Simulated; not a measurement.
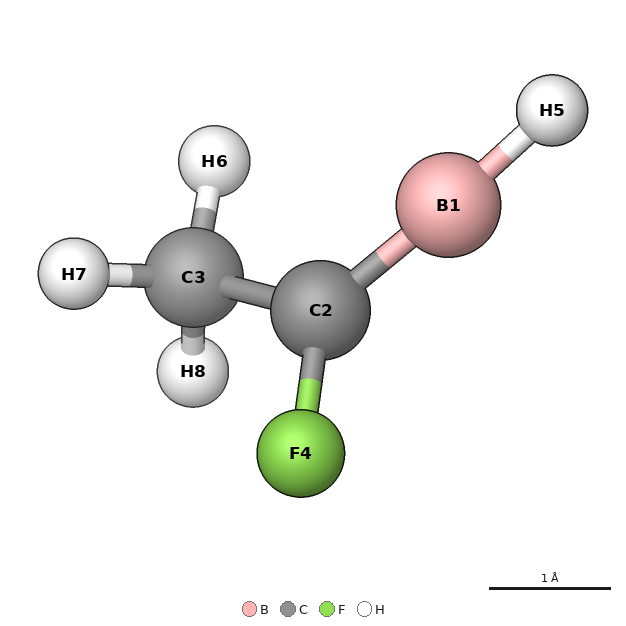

The view is orthographic, and the bar gives the scale. The geometry was computed by an optimisation with PBE0-D4/def2-TZVP. No frequency run is at hand to confirm it as a minimum.

Give an XYZ file in the frame of the picture: x to the right, y up, z towards the viewer, origin at the mean of the atomic positions.

```xyz
8
C2H4BF
B    1.34   0.54   0.71
C    0.28  -0.33   0.44
C   -0.77  -0.06  -0.58
F    0.11  -1.51   1.08
H    2.19   1.32   0.88
H   -0.60   0.90  -1.07
H   -1.76  -0.03  -0.11
H   -0.78  -0.84  -1.35
```

The PBE0-D4/def2-TZVP run behind this (8 atoms in its input) took 22 s on 2 threads of Arm Neoverse V1. The host was shared, so the time is rough. The program was a development build.
